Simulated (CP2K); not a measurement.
# GaHClOF (SMILES [OH][Ga]([F])[Cl]): an attempt with CP2K

Wanted: a single-point energy of GaHClOF.

Program for the calculation: CP2K 2026.2.

4 further runs of the same task are left out: 3 that didn't finish, 1 set aside as unsound or not needed.

## Step 1: The structure to begin with

The species is GaHClOF (5 atoms), meant as a singlet with charge 0. As SMILES, `[OH][Ga]([F])[Cl]`. The shape is that of a PBE0-D4/def2-TZVP optimisation. This is one conformer, not always the lowest.

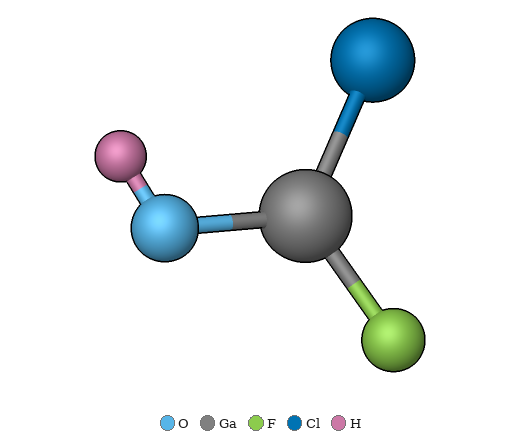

The structure, seen from a chosen angle (oxygen blue, gallium grey, fluorine green, chlorine blue, hydrogen pink).

## Step 2: The input as written

Input file molecule.xyz:

```xyz
5

O     -0.411400    -1.212900     0.567400
Ga     0.024700     0.194000    -0.397200
F     -0.341800     0.143700    -2.089800
Cl     0.960300     1.923100     0.382300
H     -0.182000    -1.121400     1.495800
```

Input file job.inp:

```
&GLOBAL
    PROJECT_NAME job
    RUN_TYPE ENERGY
    PRINT_LEVEL MEDIUM
&END

&FORCE_EVAL
    METHOD QUICKSTEP
    &DFT
        BASIS_SET_FILE_NAME BASIS_MOLOPT_UZH
        POTENTIAL_FILE_NAME POTENTIAL_UZH
        # Quickstep
        &QS
            METHOD GAPW
            EPS_DEFAULT 1.0E-10
        &END
        &MGRID
            CUTOFF 250
            REL_CUTOFF 60
            NGRIDS 4
        &END
        # no periodic images
        &POISSON
            PERIODIC NONE
            POISSON_SOLVER MULTIPOLE
        &END
        # SCF settings
        &SCF
            SCF_GUESS ATOMIC
            EPS_SCF 1.0E-06
            MAX_SCF 150
            ADDED_MOS 3
            &DIAGONALIZATION
                ALGORITHM STANDARD
            &END
            &MIXING
                METHOD DIRECT_P_MIXING
                ALPHA 0.4
            &END
        &END
        # exchange and correlation
        &XC
            &XC_FUNCTIONAL TPSS
            &END
            &VDW_POTENTIAL
                POTENTIAL_TYPE PAIR_POTENTIAL
                &PAIR_POTENTIAL
                    TYPE DFTD2
                    REFERENCE_FUNCTIONAL TPSS
                    R_CUTOFF 15
                &END
            &END
        &END
        # extra output
        &PRINT
            &MOMENTS
                PERIODIC F
                REFERENCE COM
                MAX_MOMENT 1
            &END
            &MO ON
                ENERGIES T
                OCCUPATION_NUMBERS T
                NDIGITS 6
                &EACH
                    QS_SCF 0
                &END
                ADD_LAST NUMERIC
            &END
            &HIRSHFELD OFF
            &END
        &END
    &END
    # atoms, cell and kinds
    &SUBSYS
        # vacuum box
        &CELL
            ABC [Ang] 8.4 10.1 10.6
            PERIODIC NONE
        &END
        &TOPOLOGY
            COORD_FILE_NAME molecule.xyz
            COORD_FILE_FORMAT XYZ
            &CENTER_COORDINATES
            &END
        &END
        &KIND O
            BASIS_SET TZVP-MOLOPT-PBE-GTH-q6
            POTENTIAL GTH-PBE-q6
        &END
        &KIND Ga
            BASIS_SET TZVP-MOLOPT-PBE-GTH-q13
            POTENTIAL GTH-PBE-q13
        &END
        &KIND F
            BASIS_SET TZVP-MOLOPT-PBE-GTH-q7
            POTENTIAL GTH-PBE-q7
        &END
        &KIND Cl
            BASIS_SET TZVP-MOLOPT-PBE-GTH-q7
            POTENTIAL GTH-PBE-q7
        &END
        &KIND H
            BASIS_SET TZVP-MOLOPT-PBE-GTH-q1
            POTENTIAL GTH-PBE-q1
        &END
    &END
&END
```

On the command line:

```bash
OMP_NUM_THREADS=1 cp2k.psmp job.inp > job.out
```

Log:

```text
*******************************************************************************
 *   ___                                                                       *
 *  /   \                                                                      *
 * [ABORT]                                                                     *
 *  \___/                            Unknown unit: Ang                         *
 *    |                                                                        *
 *  O/|                                                                        *
 * /| |                                                                        *
 * / \                                                   common/cp_units.F:384 *
 *******************************************************************************

 ===== Routine Calling Stack =====

            6 val_create_parsing
            5 section_vals_parse
            4 section_vals_parse
            3 section_vals_parse
            2 section_vals_parse
            1 read_input

Program received signal SIGABRT: Process abort signal.
```

It took 0.2 s on 1 thread of Arm Neoverse V1, shared host.

## Step 3: Reading the log

The program refused the input.

The log says `\___/                            Unknown unit: Ang`. Cause: the input holds a word that the program doesn't know.
